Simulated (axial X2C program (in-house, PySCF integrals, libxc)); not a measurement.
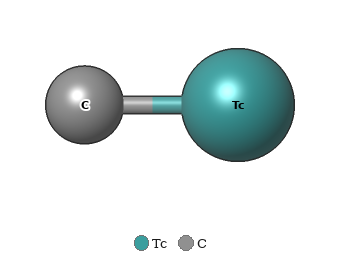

Fig. 1: The molecule at the reference distance of 1.614 Å.

## TcC⁺: relativistic diatomic calculation

System: TcC⁺, single determinant with M_S = 0 and |Λ| = 0 (not the lowest found).
Method: PBE0, spin-free X2C-1e, Tc dyall-cv3z, C dyall-v3z (cores contracted) (axial X2C program (in-house, PySCF integrals, libxc)).

Log:
```
spin-free X2C-1e  PBE0
basis functions 192  fitting functions 927  grid points 5073
iter        total energy     max residual
   1      -4322.742354264     2.89e-05
   2      -4322.742354230     6.23e-05
   3      -4322.742354278     9.96e-06
   4      -4322.742354279     3.12e-06
converged
one-electron -6115.03782404  Coulomb 1842.19828532  exact exchange -33.06964796  xc functional -101.42283329  nuclear repulsion 84.58966569
```

The points of the curve:

```tsv
R (Å)	E (hartree)	dipole (D; origin at the first atom, positive when the second is positive)	highest filled (eV)	lowest empty (eV)
1.404	−4322.691134	−2.18	−14.05	−10.50
1.469	−4322.722671	−2.16	−14.02	−10.48
1.517	−4322.735778	−2.13	−14.00	−10.46
1.566	−4322.741837	−2.08	−13.98	−10.44
1.614	−4322.742354	−2.02	−13.96	−10.41
1.671	−4322.737545	−1.93	−13.92	−10.37
1.727	−4322.728367	−1.83	−13.89	−10.33
1.800	−4322.712109	−1.69	−13.83	−10.28
1.888	−4322.688039	−1.48	−13.75	−10.20
```

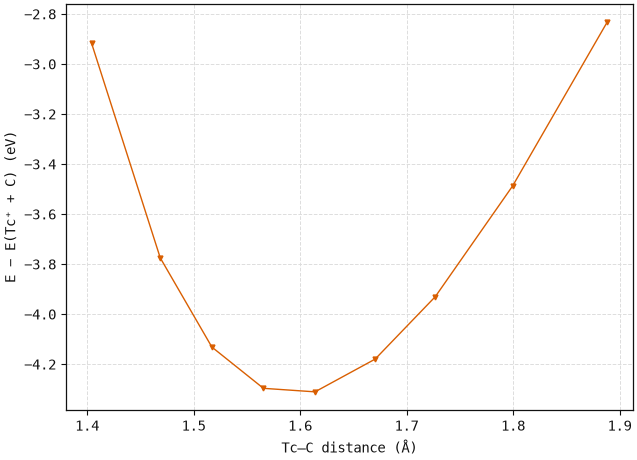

Fig. 2: Energy at 9 bond lengths, for one set of occupations held fixed; the line joins the points. A polynomial of degree 6 through 9 points gives rₑ = 1.594 Å, ωₑ = 1187 cm⁻¹, ωₑxₑ = 4.4 cm⁻¹ and Bₑ = 0.6196 cm⁻¹. The minimum lies 4.32 eV below Tc⁺ + C, each computed as one determinant at the same level.

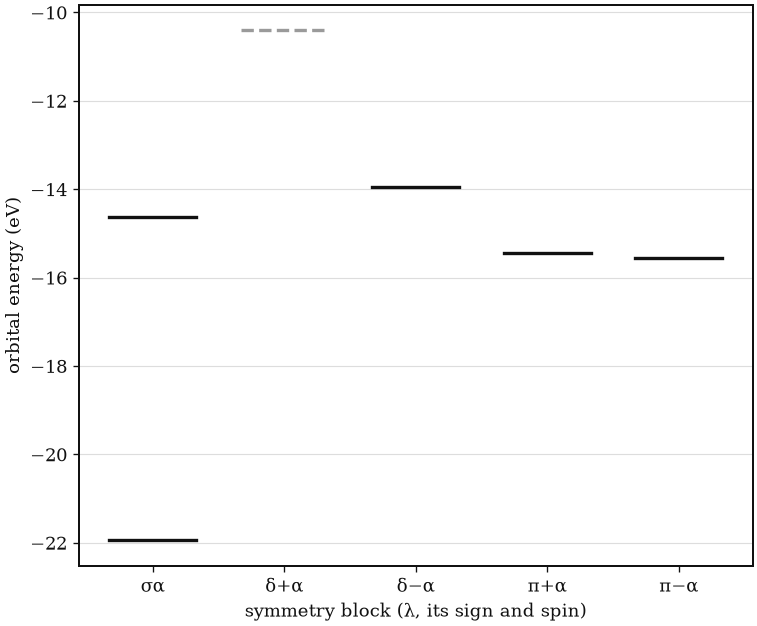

Fig. 3: Orbital energies near the frontier at 1.61 Å, filled (solid) and empty (dashed); a label such as π−α means λ = −1 and α spin, and the β levels equal the α ones. The highest filled orbital (δ−α; 99 % Tc d) lies at −13.96 eV, the lowest empty one (δ+α; 99 % Tc d) at −10.41 eV.

Input:
```
{"zs": [43, 6], "q": 1, "bas": ["dyall-cv3z", "dyall-v3z"], "levels": ["PBE0", "HF", "LDA"], "cc": true, "r0": 1.87, "thr": -2.0, "nmax": 90, "npts": 10, "nst": 2, "ntry": 6}
```

The line is the task of a batch: nuclear charges, charge, bases, the levels to run, a first guess of the distance and further settings. This report covers PBE0 without spin-orbit coupling. The log is that of the reference distance 1.614 Å, started from orbitals converged before.

The run was one of a batch that the task file lists, launched with:
```bash
python <driver script> task.json out
```

Summary:

| quantity | value |
| --- | --- |
| outcome | converged |
| bond length rₑ | 1.594 Å |
| ωₑ | 1187 cm⁻¹ |
| energy at the minimum | −4322.74273 hartree |
| depth below the fragments | 4.32 eV |
| largest ⟨S²⟩ along the curve | 1.00 |
| hardware | 1 CPU thread, shared host |
| wall time | 2.7 s |

Notes:

⟨S²⟩ reaches 1.00 where a pure state of this multiplicity has 0.00, so the determinant is spin-contaminated. Limits: 9 of the 10 points asked for were kept.
